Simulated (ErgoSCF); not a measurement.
# UBP86/def2-TZVP run of [PH2]− (phosphanide)

What is the energy difference between two shapes of [PH2]− (phosphanide) at UBP86/def2-TZVP? 

The calculation is run with ErgoSCF 3.8.

2 further runs of the same task are left out: 1 that didn't finish, 1 set aside as unsound or not needed.

### Step 1. The structure to begin with

[PH2]−: 3 atoms, total charge -1, spin state singlet. SMILES: `[PH2-]`. The coordinates come from a GFN2-xTB relaxation.

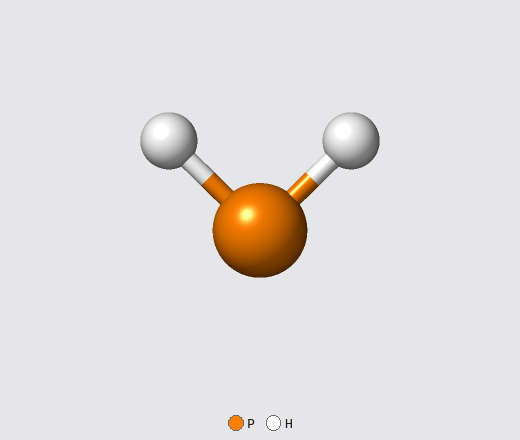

The structure, seen from a chosen angle (phosphorus orange, hydrogen white).

### Step 2. The energy at UBP86/def2-TZVP

geom.xyz

```xyz
3

P      0.498920    -0.293580     0.245050
H      0.105590     0.990220     0.165130
H     -0.604500    -0.696650    -0.410180
```

job.ego

```
# BP86 on H2P
set_nthreads(1)
molecule "geom.xyz"
scf.starting_guess_disturbance = 0.05
scf.force_unrestricted = 1
basis = "def2-TZVP"
scf.output_mulliken_pop = 1
scf.max_number_of_iterations = 80
charge = -1
tmpdir = "."
run "BP86"
```

The basis set def2-TZVP is read from a file made from the Basis Set Exchange's data (not shown).

Command:

```sh
ergo job.ego
```

The log of the run:

```text
[...]
INDF Weighted mixed functional:
[...]
INSC Energy   1 =       -141.39916216867
[...]
INDE PURIFICATION CONVERGED after 29 iterations
[...]
INDE PURIFICATION CONVERGED after 29 iterations
[...]
INDE PURIFICATION CONVERGED after 38 iterations
[...]
INDE E(LUMO) - E(HOMO) <=          0.16322331530 =          4.44153269829 eV
[...]
INSC Energy  13 =       -342.58098039753  ( diff     -0.000000000827015 )
[...]
RESC CONVERGED after  13 iterations.
RESC FINAL ENERGY:       -342.58098039753
RESC FINAL <S2> =          0.00000000000
[...]
INSC SCF: dipole_moment_x [atomic units] =      -1.00020990
INSC SCF: dipole_moment_y [atomic units] =       0.58857801
INSC SCF: dipole_moment_z [atomic units] =      -0.49125486
[...]
```

Run time: 8.7 s. Hardware: 1 thread of Intel Xeon at 2.50GHz (Skylake/Cascade Lake), shared host.

### Step 3. The distorted shape, same level

input.xyz

```xyz
3

P      0.560898    -0.344402     0.186211
H      0.099116     0.974104     0.238880
H     -0.705801    -0.720947    -0.311057
```

input.ego

```
set_nthreads(1)
molecule "input.xyz"
basis = "def2-TZVP"
scf.max_number_of_iterations = 80
tmpdir = "."
scf.force_unrestricted = 1
scf.output_mulliken_pop = 1
charge = -1
scf.starting_guess_disturbance = 0.05
run "BP86"
```

The basis set def2-TZVP is read from a file made from the Basis Set Exchange's data (not shown).

Command:

```sh
ergo input.ego
```

The log of the run:

```text
[...]
INDF Weighted mixed functional:
[...]
INSC Energy   1 =       -141.10771346503
[...]
INDE PURIFICATION CONVERGED after 28 iterations
[...]
INDE PURIFICATION CONVERGED after 29 iterations
[...]
INDE PURIFICATION CONVERGED after 38 iterations
[...]
INDE E(LUMO) - E(HOMO) <=          0.15641791211 =          4.25634824257 eV
[...]
INSC Energy  14 =       -342.58740428397  ( diff     -0.000000000003240 )
[...]
RESC CONVERGED after  14 iterations.
RESC FINAL ENERGY:       -342.58740428397
RESC FINAL <S2> =          0.00000000000
[...]
INSC SCF: dipole_moment_x [atomic units] =      -1.03815021
INSC SCF: dipole_moment_y [atomic units] =       0.64998110
INSC SCF: dipole_moment_z [atomic units] =      -0.34450059
[...]
```

Wall time 9.9 s (1 thread of Intel Xeon at 2.50GHz (Skylake/Cascade Lake), shared host).

### Step 4. Results

At UBP86/def2-TZVP:

| quantity | value |
| --- | --- |
| first shape: total energy | -342.58098 Eh |
| distorted shape: total energy | -342.58740 Eh |
| energy change with the atoms displaced | -0.175 eV |

**Reading.** With the atoms displaced the energy falls by 0.17 eV (4.0 kcal/mol). The first shape isn't relaxed at this level, so the change isn't measured from a minimum. Mulliken charges (first shape) run from -0.91 on P1 to -0.04 on H2.
